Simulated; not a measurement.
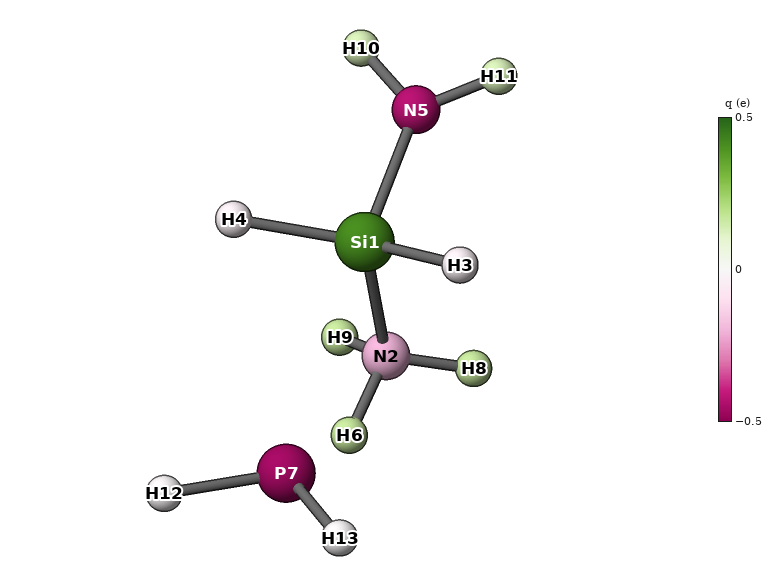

Atoms are coloured by their Mulliken charges. Geometry: start. Level of theory: RKS PBE0-D4/def2-SVP.

List the Mulliken charges.

```tsv
atom	value (e)
Si1	0.41
N2	−0.20
H3	−0.03
H4	−0.03
N5	−0.42
H6	0.16
P7	−0.45
H8	0.17
H9	0.17
H10	0.13
H11	0.13
H12	−0.01
H13	−0.01
```

Mulliken values depend strongly on the basis set and can even reverse the polarity of a bond.

The PBE0-D4/def2-SVP run behind this (13 atoms in its input) took 41 s of wall time on 8 threads of Arm Neoverse V2. The host was shared, and the program was a development build.
